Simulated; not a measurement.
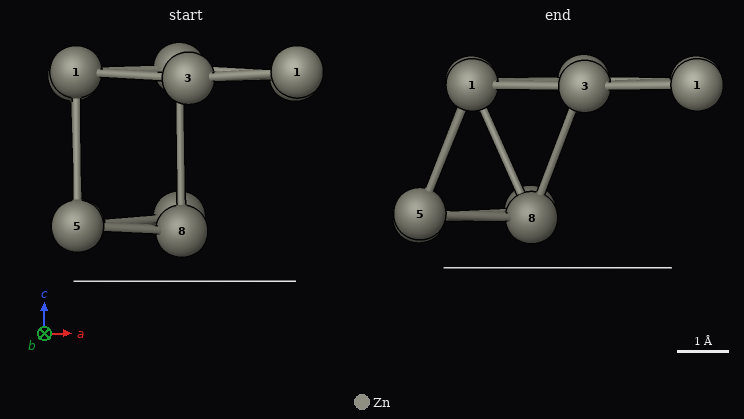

The structure of a free-standing layer of Zn (a generated structure, set up in P1) (coarse preliminary run) before (left) and after (right) a relaxation, at one scale.

The picture is a ball-and-stick view of the cell of the calculation, outlined in the plane, without the vacuum, seen along the b axis.

Level of theory: DFT PBE, scalar-relativistic, plane waves, PAW. (plane-wave cutoff 420 eV; k-point mesh 6 × 6 × 1; occupations gaussian; smearing width 0.2 eV; no spin polarisation; cell and atoms relaxed; force threshold 0.025 eV/Å; at most 60 steps)

Question: What changed between the two?

Answer: The run was cut off at its time limit before the relaxation converged, so the last structure is only a point on the way. The atom that moves furthest relative to the cell and the layer's centre is a Zn atom (0.77 Å at 77° to the normal (+c side)). In the plane the drawn cell goes a 5.066 → 5.182 Å (+2.3 %), b 4.995 → 5.128 Å (+2.7 %). Among the contacts that change: Zn–Zn 4.083 → 3.000 Å, Zn–Zn 3.877 → 2.837 Å, Zn–Zn 3.968 → 2.990 Å, Zn–Zn 3.793 → 2.823 Å. Among the angles between lasting bonds that change: Zn–Zn–Zn 111.3° → 120.6°, Zn–Zn–Zn 169.6° → 178.7°, Zn–Zn–Zn 128.9° → 120.0°. After 5 geometry steps the energy has fallen by 133 meV per atom. Largest force component: 2.7 eV/Å at the start, 0.072 eV/Å at the end. The run took 5.2 min on 1 thread of Intel(R) Xeon(R) 6975P-C (Granite Rapids), on a shared host, peak memory 1 GiB.
